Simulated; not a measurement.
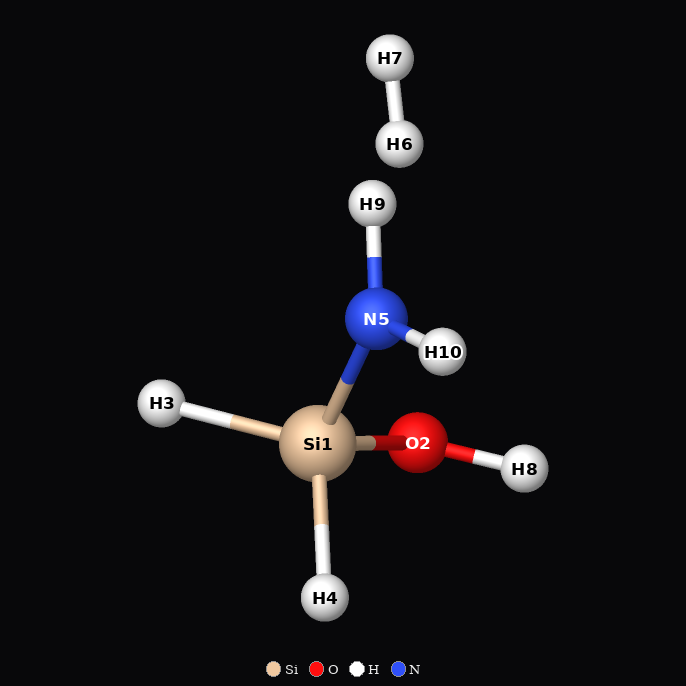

Sticks follow a distance rule. Harmonic vibrations computed with RKS PBE0-D4/def2-TZVP at a stationary point of the same level.

> Is this a minimum or a saddle point?

A minimum: no imaginary frequency, and the lowest mode lies at 32 cm⁻¹.

> List the wavenumbers.

24 modes: 32, 36, 126, 148, 261, 277, 298, 318, 363, 553, 748, 820, 873, 892, 921, 944, 955, 1580, 2213, 2259, 3625, 3724, 3918, 4380 cm⁻¹.

Time and hardware: the PBE0-D4/def2-TZVP vibrational analysis behind this (10 atoms in its input) needed 2.5 min on 2 threads of Arm Neoverse N1. The host was shared, and the program was a development build.
